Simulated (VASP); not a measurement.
# Density of states across a BP(110) slab

A slab of BP with (110) faces, 18 atoms in 9 layers, relaxed. Calculated in VASP with the r²SCAN functional (a plane-wave cutoff of 360 eV and 8 × 5 × 1 k-points). The map gives the density of states of the atoms at each height, an atom.

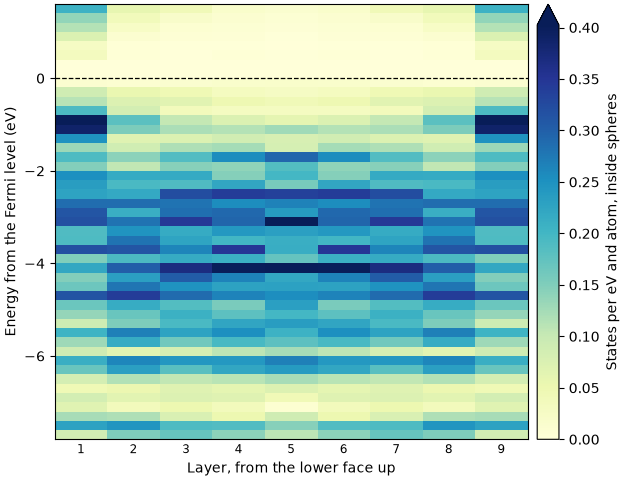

The slab's gap is 0.61 eV, that of the bulk crystal 1.44 eV in the same calculation: the faces bring states into the gap. r²SCAN gaps are as a rule too small.

Cost of the run (VASP, SCF and bands, r2SCAN, BP, 18 atoms, k-mesh 8×5×1, cutoff 360 eV): 5.4 min of wall time on 4 MPI ranks of AMD EPYC 9R45 (Zen 5), shared host.
